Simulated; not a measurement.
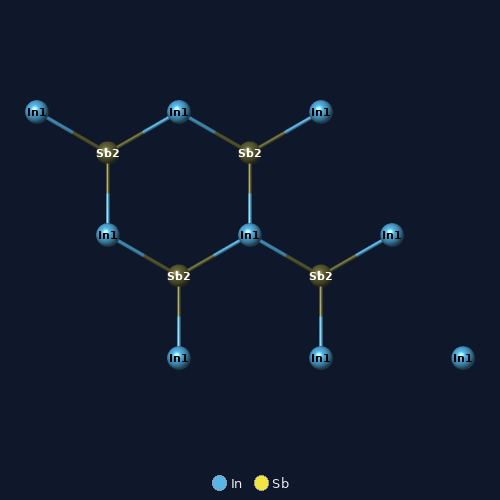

The system is N on a two-dimensional sheet of InSb of the honeycomb type (2 atoms of substrate and one adsorbate in a 1 × 1 cell); the picture shows it without the atoms that are moved over the map. N is moved over the surface cell; relaxed at each place: the height of the adsorbate's atoms; substrate rigid; the origin of the map has the adsorbate above In1. Places are given modulo a cell vector. The map is drawn in real space over the plane of the surface. The scan uses a 9 × 9 grid; 19 points were computed and 62 follow by symmetry. All energies are given in eV relative to the lowest grid point. Energies and slopes of some neighbouring points disagree (a jump in structure or state, or too coarse a mesh). At some places the adsorbate sinks to or below the level of the top layer. The magnetic moment jumps between some neighbouring points. With one adsorbate in each 1 × 1 cell, its nearest image is 4.6 Å away, so neighbouring adsorbates interact. Level of theory: DFT PBE+D3(BJ), scalar-relativistic, plane waves, PAW. Settings: cutoff 420 eV, k-mesh 6×6×1, gaussian smearing 0.05 eV, spin-polarised.

Range: position of N3 along the first surface vector from 0.000 to 0.889; position of N3 along the second surface vector from 0.000 to 0.889.

Q: Predict the map.

A: The lowest grid point is at (0/9, 4/9) of the cell vectors [nearest 1 Sb at 2.03 Å]. The same energy is found at (4/9, 0/9) of the cell vectors [nearest 1 Sb at 2.03 Å]; (4/9, 4/9) of the cell vectors [nearest 1 Sb at 2.03 Å]. The highest grid point, (0/9, 1/9) of the cell vectors [nearest 1 In at 2.22 Å], lies 1.67 eV above the lowest. At the lowest point the adsorbate has 1 Sb at 2.03 Å as nearest neighbours, at the highest 1 In at 2.22 Å. Its relaxed height above the top atom is 0.73 Å at the lowest and 2.16 Å at the highest point.

| second ↓, first → | 0/9 | 1/9 | 2/9 | 3/9 | 4/9 | 5/9 | 6/9 | 7/9 | 8/9 |
| --- | --- | --- | --- | --- | --- | --- | --- | --- | --- |
| 8/9 | 1.67 | 1.52 | 0.78 | 0.00 | 0.33 | 0.00 | 0.78 | 1.52 | 1.67 |
| 7/9 | 1.51 | 0.78 | 0.01 | 0.56 | 0.56 | 0.01 | 0.78 | 1.51 | 1.67 |
| 6/9 | 0.73 | 0.00 | 0.56 | 1.05 | 0.56 | 0.00 | 0.73 | 1.47 | 1.47 |
| 5/9 | 0.00 | 0.33 | 0.56 | 0.56 | 0.33 | 0.00 | 0.40 | 1.05 | 0.40 |
| 4/9 | 0.00 | 0.00 | 0.01 | 0.00 | 0.00 | 0.16 | 0.64 | 0.64 | 0.16 |
| 3/9 | 0.73 | 0.78 | 0.78 | 0.73 | 0.40 | 0.64 | 1.09 | 0.64 | 0.40 |
| 2/9 | 1.51 | 1.52 | 1.51 | 1.47 | 1.05 | 0.64 | 0.64 | 1.05 | 1.47 |
| 1/9 | 1.67 | 1.67 | 1.67 | 1.47 | 0.40 | 0.16 | 0.40 | 1.47 | 1.67 |
| 0/9 | 1.65 | 1.67 | 1.51 | 0.73 | 0.00 | 0.00 | 0.73 | 1.51 | 1.67 |

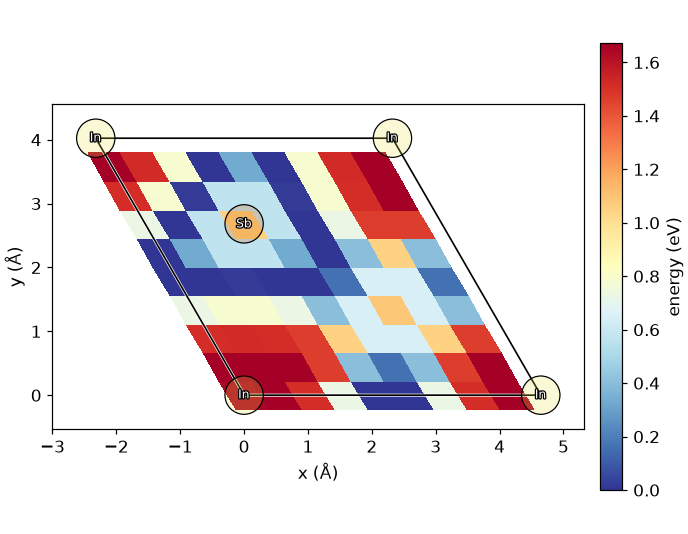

In the figure: one coloured cell a grid point, labelled circles for the atoms of the top layer, the outline of one cell of the plane.

The whole map (19 points run) took 19 min on 1 thread of Intel(R) Xeon(R) 6975P-C (Granite Rapids), with other jobs on the host.

PAW datasets: the set soft_1.
